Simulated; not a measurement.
BNH$_{3}$ClF$_{2}$: several calculations on one system

## 1. Relaxation

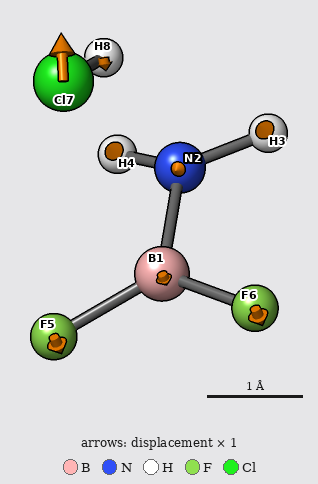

A relaxation of BNH₃ClF₂. The starting structure is drawn; orange arrows show the displacements, at their true length. The two geometries are superimposed by the best rigid fit.

Style: ball-and-stick. Shown from a free direction.

The run was meant to prepare an end point of a later path (reaction) calculation, from a guessed geometry; whether the relaxed structure still is that end point isn't judged here.

Computed with RKS CAM-B3LYP-D4/def2-SVP.

Input
```yaml
crystal:
  periodic: [false, false, false]
  atoms:
    - { symbol: B, position_ang: [0.020075, -0.151475, 0.27198] }
    - { symbol: "N", position_ang: [0.032442, -0.267564, 1.743435] }
    - { symbol: H, position_ang: [-0.781416, -0.620617, 2.231771] }
    - { symbol: H, position_ang: [0.908414, -0.399134, 2.234064] }
    - { symbol: F, position_ang: [1.146131, 0.029345, -0.38709] }
    - { symbol: F, position_ang: [-1.112479, -0.260665, -0.391605] }
    - { symbol: Cl, position_ang: [-0.373301, 2.871379, 0.59823] }
    - { symbol: H, position_ang: [-0.260367, 1.96103, 1.565318] }
basis:
  gaussian: { orbitals: def2-SVP }
hamiltonian:
  xc: cam_b3lyp
  dispersion: d4
relax:
  f_tol: 0.03
  max_steps: 50
```

Launched with:
```bash
dft run input.yaml --threads 4 --pin off --max-ram 5120MiB --backend cpu --events-out ev --progress --plain --runs-dir out
```

What happened in the run?

After 8 geometry steps the energy has fallen by 0.157 eV. The largest force component goes from 2.2 to 0.02 eV/Å. The largest move after the best rigid fit is that of Cl7, 0.54 Å. Largest moves by element: Cl 0.54 Å, F 0.26 Å, H 0.24 Å, B 0.17 Å, N 0.15 Å. Near-neighbour distances that change, for instance: B1–N2 1.476 → 1.407 Å, Cl7–H8 1.333 → 1.300 Å. The run took 11 s on 4 threads of Arm Neoverse V2, with other jobs on the host, peak memory 0.2 GiB.

Limits of the set-up: the start holds two separate molecules, 2.3 Å apart at their closest, whose relative position is a soft coordinate.

## 2. Relaxation

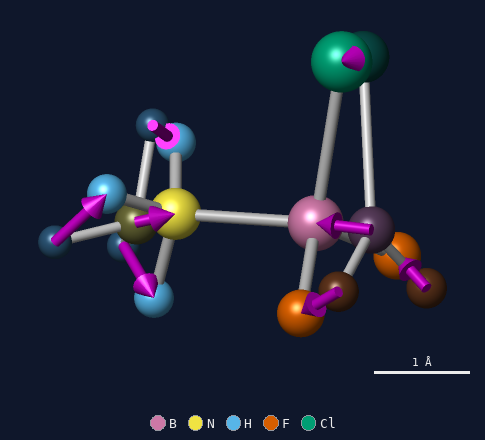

This is a relaxation of BNH3ClF2. The starting structure is drawn faded, the final one solid; purple arrows show the displacements, at their true length. The two geometries are superimposed by the best rigid fit.

The picture is a ball-and-stick view, seen at a tilt.

The run was meant to prepare an end point of a later path (reaction) calculation, from a guessed geometry; whether the relaxed structure still is that end point isn't judged here.

Method: RKS CAM-B3LYP-D4/def2-SVP. Set-up: no spin polarisation; force threshold 0.03 eV/Å; at most 50 steps.

**Which element moves most?**

Hydrogen: up to 0.92 Å, against 0.65 Å for boron.

**Describe the change and its energy.**

The largest move after the best rigid fit is that of an H atom, 0.92 Å. Largest moves by element: H 0.92 Å, B 0.65 Å, F 0.60 Å, Cl 0.46 Å, N 0.44 Å. Among the contacts that change: B–N 2.733 → 1.653 Å, B–F 1.306 → 1.360 Å, B–Cl 1.822 → 1.845 Å, H–N 1.036 → 1.022 Å. New bonds form, among them: B–N (2.73 → 1.65 Å). Bond angles that change, for instance: F–B–F 120.9° → 114.5°, F–B–Cl 119.1° → 113.8°. After 15 accepted moves (18 points after the start) the energy has fallen by 20.9 kcal/mol. The largest force component goes from 1 to 0.0052 eV/Å. The line search rejected the trial steps at points 4, 12, 14 of the run, counted from 0. Cost: 21 s on 4 threads of Arm Neoverse V2 (shared host), peak memory 0.2 GiB.

Limits of the set-up: the start holds two separate molecules, 2.6 Å apart at their closest, whose relative position is a soft coordinate.

## 3. Path

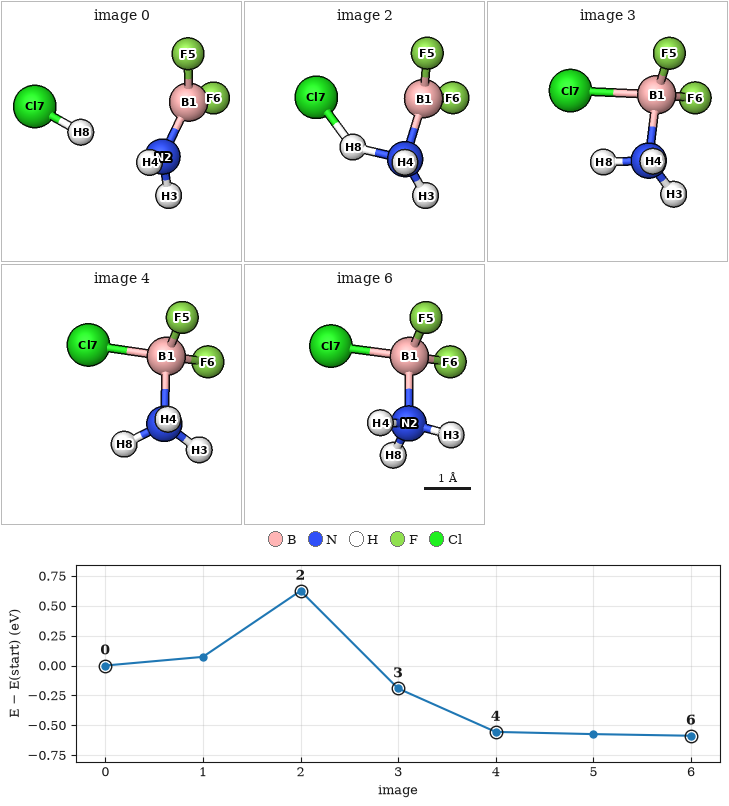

A nudged-elastic-band calculation for BNH3ClF2. Images are numbered from 0 (start) to 6 (end). Style: ball-and-stick. Shown at a tilt.

Method: RKS CAM-B3LYP-D4/def2-SVP. Set-up: 5 movable images; climbing image; force threshold 0.05 eV/Å; iteration limit 60; starting path through a guess of the saddle point.

Question: Describe the mechanism and the energy profile.

Answer: Breaking: Cl7–H8 (1.30 → 1.57 at the top → 2.86 Å). Forming: B1–Cl7 (3.53 → 2.48 at the top → 1.85 Å), N2–H8 (2.05 → 1.28 at the top → 1.02 Å). Forward barrier 0.63 eV, backward barrier 1.21 eV, with image 2 at the top; the reaction energy is −0.59 eV. The band converged in 11 iterations. The largest component of the band force went from 5.7 to 0.042 eV/Å. The climbing image converged on the top of the path. Its vibrational analysis gives one imaginary mode (1028i cm⁻¹), as a transition state must have.

Cost: 55 s on 4 threads of Arm Neoverse V2, with other jobs on the host, peak memory 0.21 GiB.
